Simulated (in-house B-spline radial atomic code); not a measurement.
The Np⁸⁺ ion; electrons: [Xe] 4f14 5d10 5f1 6s2 6p4 (5f5/2: 1, 6p3/2: 4). The calculation used an in-house B-spline radial code at this level: Dirac-Hartree-Fock, average of configuration, Fermi nucleus, basis-set limit.

```
Z = 93
electrons = 85.0
configuration = 1s2 2s2 2p6 3s2 3p6 3d10 4s2 4p6 4d10 4f14 5s2 5p6 5d10 5f-1 6s2 6p+4
hamiltonian = dirac
method = hf
spin_polarised = False
nucleus = fermi
rms_radius = 5.743554869145866
mass_number = 237
atomic_mass = 237.04817164
speed_of_light = 137.035999084
```

Wanted: the electron density ρ(r) on a logarithmic scale.

The density falls from 4.6×10⁶ electrons/bohr³ at the inner end (r = 0.00021 bohr) to 0.001 at r = 3.00 bohr, a common measure of the size of an atom or ion. The steps in the slope mark the shells; the radial density has its minima at 0.018, 0.073 and 0.21 bohr.

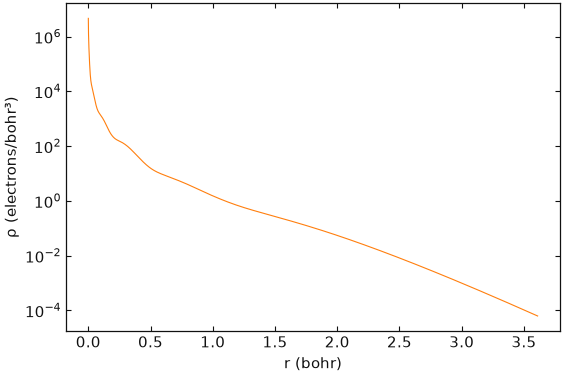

Cost: the calculation behind this took 1.5 s on one thread (processor not recorded).
